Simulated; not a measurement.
## Wannier-function calculation, with input and output: LuBi

The run: Wannier-function calculation of LuBi (Fm-3m, 2 atoms in the cell). Method and program: DFT, PBE, plane waves, PAW, no spin polarisation.

The structure was built on a prototype by a generator. The geometry comes from this level: r2SCAN. It belongs to a series of runs on one base structure; here: one more shell. Figures and captions count atoms from 1; the log counts them from 0 in places.

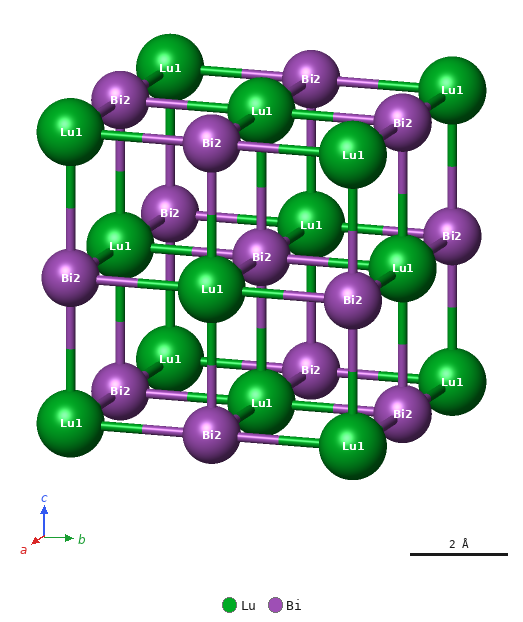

The structure as given in the input (ball-and-stick view of the cell 4 times as large as that of the calculation, set on its symmetry axes, seen slightly off an axis; atoms are numbered from 1 in the order of the input). An atom can appear more than once, as a periodic image. Near neighbours in the periodic cell (some may lie outside the picture): Lu has 6 Bi at 3.10 Å; Bi has 6 Lu at 3.10 Å.

Results in brief:

```csv
quantity,value
outcome,converged
space group (tolerance 0.01 Å),Fm-3m (225)
electrons treated,40
free energy,−27130.3906 eV
total spread of the Wannier functions,31.141 Å²
Fermi energy,12.577 eV
band gap,none (metallic)
hardware,"4 threads of Intel Xeon @ 2.50GHz (Skylake/Cascade Lake), 32 GiB of memory available, shared host"
wall time,3.7 s (CPU time 12 s)
peak memory,0.51 GiB
```

Notes:

Settings chosen away from the usual ones: one more shell. Spin–orbit coupling is left out, which matters for Bi.

The input:
```yaml
crystal:
  lattice:
    - [0.0, 3.1018917077, 3.1018917077]
    - [3.1018917077, 0.0, 3.1018917077]
    - [3.1018917077, 3.1018917077, 0.0]
  atoms:
    - { symbol: Lu, position: [0.0, 0.0, 0.0] }
    - { symbol: Bi, position: [0.5, 0.5, 0.5] }
kpoints:
  mp_grid: { grid: [6, 6, 6] }
  band_path:
    path:
      - [[0.0, 0.0, 0.0], [0.5, 2.951665462367e-35, 0.5], [0.625, 0.25, 0.625]]
      - [[0.375, 0.375, 0.75], [0.0, 0.0, 0.0], [0.5, 0.5, 0.5], [0.5, 0.25, 0.75], [0.5, 2.951665462367e-35, 0.5]]
    npoints: 10
hamiltonian:
  xc: pbe
scf:
  occupations: { method: fermi_dirac, width: 0.02 }
  n_extra_bands: 6
output:
  forces: false
  stress: false
  eigenvalues: true
  wannier:
    kmesh: [6, 6, 6]
    projections: [{ species: Lu, l: d, shell: 5 }, { species: Bi, l: p, shell: 6 }]
    minimise: true
    write_hr: true
    conv_tol: 1.0e-08
    max_iter: 1000
  write_density: true
  write_potential: true
  elf: true
  volumetric_format: npy
```

File wannier.win:
```
! dft wannier90 interface
! projections by site (counted from 0) and shell: 0 5D, 1 6P
! states of the run's bands (counted from 1): combinations of 18-28
! their least projectability: 0.3623
num_bands = 8
num_wann  = 8
num_iter  = 2000
conv_tol = 1e-8
conv_window = 5
guiding_centres = true
write_hr = true

begin unit_cell_cart
Ang
                      0.0             3.1018917077             3.1018917077
             3.1018917077                      0.0             3.1018917077
             3.1018917077             3.1018917077                      0.0
end unit_cell_cart

begin atoms_frac
Lu                       0.0                      0.0                      0.0
Bi                       0.5                      0.5                      0.5
end atoms_frac

mp_grid = 6 6 6
```

Run as:
```bash
dft run input.yaml --threads 4 --pin off --max-ram 3686MiB --backend cpu --events-out ev --progress --plain --runs-dir out
```

The program's output:
```
Lu: projections on atomic orbitals take those of the free atom [Kr 4d10] 4f14 5s2 5p6 5d1 6s2, of charge +0.00 (hamiltonian.pseudopotentials.projection_atoms); the dataset's partial waves leave at most 5.1e-5 of an orbital's norm unspanned inside its sphere
scf.n_extra_bands = 6 over 20 filled bands (N_el = 40.0): the run solves 26 bands
Engine: dft, x86_64-unknown-linux-gnu
Pseudopotentials: kind: paw
Pseudopotential: Lu, paw, valence charge 25, recommended cutoff 420 eV (normal), Lu.paw
Pseudopotential: Bi, paw, valence charge 15, recommended cutoff 420 eV (normal), Bi.paw
Functional definition: PBE
  parameter kappa = 0.804
  parameter beta = 0.06672455060314922
  exchange = pbe_x(kappa = kappa, mu = beta*pi^2/3)
  correlation = pbe_c(beta = beta)
Crystal: 2 atoms, lattice volume = 59.691 Å³
Basis set: ecut = 420 eV, 1211 PW (Γ)
Bands: 26, of which v1, the nominal top of the filled ones, is band 20 counted from 1 (19 counted from 0)
Symmetry: 48 space group operations
Space group: Fm-3m (ITA 225), of the structure as read, at distance tolerance 3.9e-5 Å
k-points: 16 of 216
Non-local potential: Lu, projectors of the file, l = 0: 3, l = 1: 2, l = 2: 2, l = 3: 3
Non-local potential: Bi, projectors of the file, l = 0: 2, l = 1: 2, l = 2: 2, l = 3: 2
PAW form: soft (Blöchl's): semilocal exchange-correlation on the pseudo side does not see the compensation charge
PAW one-centre angular grid: Lu, 590 points (default); XC on 64 Gauss nodes
PAW one-centre angular grid: Bi, 590 points (default); XC on 64 Gauss nodes
Initial density: superposition of atomic densities (neutral atoms: chi_scale 0, normalization atom), corrected by the library's trained network
Initial wavefunctions: pseudopotential atomic-orbital guess
Functional: x = pbe(κ = 0.804, μ = 0.2195149727645171), c = pbe(β = 0.06672455060314922)
SCF iter   1: F=—  HF=-27130.393072 eV  |F-HF|=—  |Δ(HF+E_count)|=         —  Δρ=1.18e-3  dr2=8.48e-4  ethr=1.77e-3  ⟨swp⟩=5.2  Hψ=1986  notcnv=0
preconditioner: auto → none  [insulator: Δε(μ)=0.160 eV  Ē_g=16.492 eV  σ=0.020 eV  W_gap=0.96  n_scr=14 (ndim 8)  ℏωp=29.6 eV  f_vac=0.000  D(μ)=0.14/eV (n_scr^D=0)  ε∞_Penn≈4.2]
SCF iter   2: F=—  HF=-27130.390472 eV  |F-HF|=—  |Δ(HF+E_count)|=   2.60e-3  Δρ=5.78e-4  dr2=1.40e-4  ethr=2.12e-6  ⟨swp⟩=3.2  Hψ=1323  notcnv=0  defer=22
SCF iter   3: F=—  HF=-27130.390518 eV  |F-HF|=—  |Δ(HF+E_count)|=   4.61e-5  Δρ=2.84e-4  dr2=2.16e-5  ethr=3.49e-7  ⟨swp⟩=2.0  Hψ=636  notcnv=0  defer=22
SCF iter   4: F=—  HF=-27130.390562 eV  |F-HF|=—  |Δ(HF+E_count)|=   4.44e-5  Δρ=1.41e-4  dr2=8.17e-6  ethr=5.39e-8  ⟨swp⟩=2.7  Hψ=739  notcnv=0  defer=22
SCF iter   5: F=—  HF=-27130.390563 eV  |F-HF|=—  |Δ(HF+E_count)|=   7.99e-7  Δρ=3.54e-5  dr2=5.68e-7  ethr=2.04e-8  ⟨swp⟩=2.1  Hψ=729  notcnv=0  defer=22
SCF iter   6: F=—  HF=-27130.390563 eV  |F-HF|=—  |Δ(HF+E_count)|=   1.11e-7  Δρ=8.53e-6  dr2=2.01e-8  ethr=2.50e-10  ⟨swp⟩=9.7  Hψ=2108  notcnv=0
SCF iter   7: F=-27130.390563 eV  HF=-27130.390563 eV  |F-HF|=5.59e-9  |Δ(HF+E_count)|=   7.26e-9  Δρ=1.74e-6  dr2=1.50e-9  ethr=5.02e-11  ⟨swp⟩=3.8  Hψ=1151  notcnv=0
SCF 1 converged in 7 iterations: F = -27130.390563 eV  dr2 = 1.50e-9
  greatest PAW one-centre occupation: 0.998 electrons in one spin orbital (limit 2), on the Lu atom at site 0 (counted from 0), in its partial waves of l = 0
NSCF: frozen V_eff on 62 k-points
NSCF: frozen V_eff on 19 k-points
the Wannier pass solved 19 of the 216 points of its mesh, and has the states at the others by symmetry: states obtained by the crystal's operations at points that were solved too leave a residual of 4.82e-13 eV (read by the count's bands and the next), within 4.17e-6 eV
NSCF: frozen V_eff on 19 k-points
the Wannier pass solved 19 of the 216 points of its mesh, and has the states at the others by symmetry: states obtained by the crystal's operations at points that were solved too leave a residual of 5.15e-13 eV (read by the count's bands and the next), within 4.17e-6 eV
SCF converged after 7 iterations
Free energy (F): -27130.390563 eV
Harris-Foulkes:  -27130.390563 eV  (|F-HF|=5.59e-9)
Internal energy: -27130.390260 eV  (E = F + TS)
E sigma→0 (E₀):  -27130.390411 eV
Entropy (-TS):   -0.000303 eV (-0.151 meV/atom)
Fermi energy:    12.576721 eV
--- Per-component energies (eV) ---
  E_band       = -104.296722
  E_kinetic    = 722.347269
  E_local      = -8591.212093  (includes V_loc(G=0)·N_el)
  E_nonlocal   = 1133.503839
  E_hartree    = 3483.173361
  E_xc         = -369.120699
  E_vxc        = -402.473993  (∫ρ·V_xc dr)
  E_paw        = -18037.730348  (= ΣΔE_a)
  E_vpaw       = 67.188197  (= ΣTr[D̂ρ^β])
  E_aug_tail   = -0.000397  (compensation charges beyond the density's cutoff)
  E_ewald      = -5471.351192
  E_smearing   = -0.000303  (= −TS)
  E_closure    = 0.000000  (closes the sum)
  Σ components = -27130.390563   (vs F -27130.390563, Δ=0.00e0)
--- Band table (eV; the first three rows and the last of 16) ---
  k-point 0: bands = ["-44.1678", "-14.8263", "-14.8263", "-14.8263", "-9.3714", "-9.3714", "-9.3131", "-9.3131", "-9.3131", "1.1243", "7.0790", "7.0790", "7.0790", "7.0851", "7.1102", "7.1102", "7.1102", "13.6421", "13.6421", "13.6421", "13.9196", "13.9196", "13.9196", "14.7011", "14.7011", "14.7569"]
  k-point 1: bands = ["-44.1675", "-14.8388", "-14.8309", "-14.8309", "-9.3626", "-9.3626", "-9.3110", "-9.3099", "-9.3099", "1.3813", "7.0781", "7.0859", "7.0859", "7.0878", "7.1070", "7.1070", "7.1105", "11.1003", "12.3542", "12.3542", "14.1286", "14.3175", "14.3175", "16.2899", "16.2899", "17.2074"]
  k-point 2: bands = ["-44.1671", "-14.8638", "-14.8402", "-14.8402", "-9.3451", "-9.3451", "-9.3068", "-9.3034", "-9.3034", "2.0006", "7.0858", "7.0939", "7.0987", "7.0987", "7.1032", "7.1032", "7.1109", "8.8432", "11.3071", "11.3071", "14.4867", "15.0510", "15.0510", "17.3085", "18.2862", "18.2862"]
  k-point 15: bands = ["-44.1667", "-14.8595", "-14.8504", "-14.8482", "-9.3706", "-9.3481", "-9.3127", "-9.2976", "-9.2909", "2.3717", "7.0884", "7.0912", "7.0958", "7.0999", "7.1024", "7.1026", "7.1123", "9.6386", "10.3552", "10.5057", "14.1360", "14.8897", "15.8302", "16.3418", "16.6389", "18.0703"]
Wannier search: line search 1 of at most 1000: gauge-dependent spread (as the search counts it) 3.3835472 Å², largest recent change 7.1e-1 Å² and fall left 2.2e-3 Å² against conv_tol 1.0e-8 Å², 0 stops escaped
```

File rho_z.tsv:
```
# z_ang	rho[e/angstrom^3]
# format = dft-planar-average/11
# lattice	0.000000000	3.101891708	3.101891708
# lattice	3.101891708	0.000000000	3.101891708
# lattice	3.101891708	3.101891708	0.000000000
# sites	2
# site	71	0.000000000	0.000000000	0.000000000
# site	83	3.101891708	3.101891708	3.101891708
0.000000	1.717454e0
0.146225	1.597826e0
0.292449	1.296587e0
0.438674	9.397959e-1
0.584898	6.338538e-1
0.731123	4.231006e-1
0.877347	3.040086e-1
1.023572	2.537614e-1
1.169797	2.541066e-1
1.316021	2.981602e-1
1.462246	3.777592e-1
1.608470	4.769953e-1
1.754695	5.778592e-1
1.900920	6.642467e-1
2.047144	7.229700e-1
2.193369	7.439704e-1
2.339593	7.229700e-1
2.485818	6.642467e-1
2.632042	5.778592e-1
2.778267	4.769953e-1
2.924492	3.777592e-1
3.070716	2.981602e-1
3.216941	2.541066e-1
3.363165	2.537614e-1
3.509390	3.040086e-1
3.655614	4.231006e-1
3.801839	6.338538e-1
3.948064	9.397959e-1
4.094288	1.296587e0
4.240513	1.597826e0
```

File v_z.tsv:
```
# z_ang	v_es[eV]	v_tot[eV]
# format = dft-planar-average/11
# xc	pbe
# density_cutoff_ev	1680
# datasets	Lu=:simpson_from_first_knot:soft	Bi=:simpson_from_first_knot:soft
# lattice	0.000000000	3.101891708	3.101891708
# lattice	3.101891708	0.000000000	3.101891708
# lattice	3.101891708	3.101891708	0.000000000
# sites	2
# site	71	0.000000000	0.000000000	0.000000000
# site	83	3.101891708	3.101891708	3.101891708
0.000000	2.666079e0	-7.703121e0
0.146225	2.925977e0	-7.407900e0
0.292449	3.663987e0	-6.562775e0
0.438674	4.762355e0	-5.291744e0
0.584898	6.051975e0	-3.783120e0
0.731123	7.340653e0	-2.269309e0
0.877347	8.427776e0	-1.006114e0
1.023572	9.099426e0	-2.501319e-1
1.169797	9.149133e0	-2.451987e-1
1.316021	8.468318e0	-1.104284e0
1.462246	7.203803e0	-2.619549e0
1.608470	5.675255e0	-4.414131e0
1.754695	4.208013e0	-6.132011e0
1.900920	3.048194e0	-7.488632e0
2.047144	2.325599e0	-8.334139e0
2.193369	2.083691e0	-8.619273e0
2.339593	2.325599e0	-8.334139e0
2.485818	3.048194e0	-7.488632e0
2.632042	4.208013e0	-6.132011e0
2.778267	5.675255e0	-4.414131e0
2.924492	7.203803e0	-2.619549e0
3.070716	8.468318e0	-1.104284e0
3.216941	9.149133e0	-2.451987e-1
3.363165	9.099426e0	-2.501319e-1
3.509390	8.427776e0	-1.006114e0
3.655614	7.340653e0	-2.269309e0
3.801839	6.051975e0	-3.783120e0
3.948064	4.762355e0	-5.291744e0
4.094288	3.663987e0	-6.562775e0
4.240513	2.925977e0	-7.407900e0
```

File wannier.spreads.toml:
```
omega_i_ang2 = 27.870690514107025
omega_d_ang2 = 0.0000000000000000000000004317585329629465
omega_od_ang2 = 3.270134984892864
omega_total_ang2 = 31.140825498999888
least_projectability = 0.362330808625546
b_vectors_match_mmn = true
n_iter = 29
converged = true
rejected_fitted_steps = 0

[[wannier]]
r = [0.0000000000000090206808718968, 0.000000000000008130830718661711, 0.000000000000017243875510363913]
spread = 3.287178731422166

[[wannier]]
r = [0.000000000000024856382840772483, 0.000000000000018775021320938716, -0.000000000000014982150587337104]
spread = 3.287179125036271

[[wannier]]
r = [0.000000000000020717352383088342, 0.000000000000016670919765674622, 0.000000000000001935063995104529]
spread = 3.287255425477355

[[wannier]]
r = [3.101891707699974, 3.101891707699976, 3.1018917076999677]
spread = 4.210174996743962

[[wannier]]
r = [3.101891707699973, 3.101891707699986, 3.1018917076999757]
spread = 4.21129266698599

[[wannier]]
r = [3.1018917076999655, 3.101891707699964, 3.1018917076999863]
spread = 4.211299025966046

[[wannier]]
r = [-0.000000000000017804534829192736, 0.000000000000003195301443995289, 0.0000000000000019808980055780203]
spread = 4.323188347702662

[[wannier]]
r = [-0.000000000000005861561604124347, 0.000000000000005548842370177124, -0.00000000000001071664995060502]
spread = 4.323257179665823

[[curvature_check]]
after_line_search = 9
omega_tilde_before_ang2 = 3.3802105825178166
krylov_steps = 39
lowest_ritz_value_ang2 = -0.24966470576890915
residual_ang2 = 1.5346035209424218e-9
settled = true
first_negative_step = 4
curvature_along_ang2 = -0.24962709483301648
angle_rad = 1.0703852037862758
omega_tilde_after_ang2 = 3.27709948671474
outcome = "escaped"

[[curvature_check]]
after_line_search = 29
omega_tilde_before_ang2 = 3.270134984892864
krylov_steps = 38
lowest_ritz_value_ang2 = 4.29627660550769e-6
residual_ang2 = 1.2125705740194152e-14
settled = true
outcome = "no-negative-curvature"
```

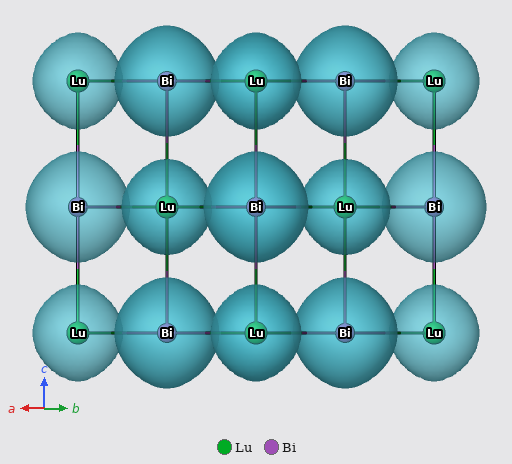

Isosurface of the valence pseudo-density at 0.3 e/Å³ (cyan), seen along [110]. Sticks mark near contacts. The outline is the cell set on symmetry axes. At this value the density breaks into separate islands; it holds about 85 % of the electrons treated as valence (semicore included). It is pinched off along the Lu–Bi (3.10 Å) contacts. On the grid the lowest density along these lines, outside the cores, is 0.22 e/Å³ (Lu–Bi, 3.10 Å). Core electrons are frozen (PAW), so the fields are smoothed inside the atomic spheres.

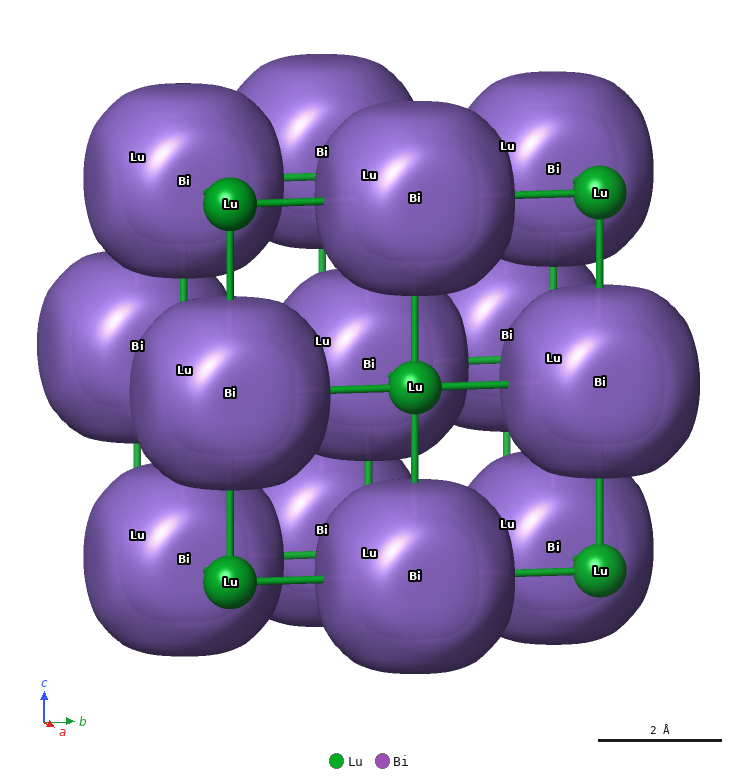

Isosurface of the ELF at 0.45 (purple), seen slightly off an axis. Only the valence region is drawn (cores and ρ < 0.01 e/Å³ removed). Sticks mark near contacts. The outline is the cell set on symmetry axes. Profiles from the grid: Lu–Bi (3.10 Å): the ELF is about 0.45 at the midpoint.

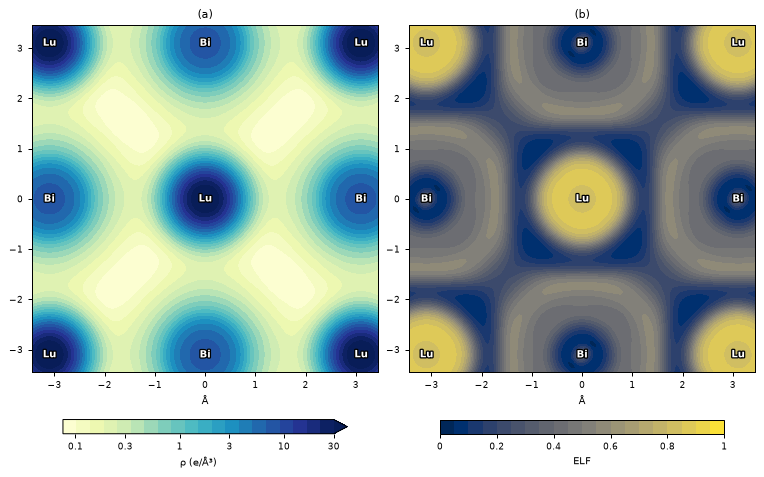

(a) valence pseudo-density; (b) electron localisation function on the (010) plane of the conventional cell. Lu–Bi (3.10 Å): ρ at the midpoint is about 0.23 e/Å³; the ELF is about 0.45 at the midpoint. Away from the nuclei the density in this plane falls to 0.08 e/Å³ at its lowest. The strong features right at Lu lie inside the PAW spheres (semicore, d or f shells) and say nothing about bonding.
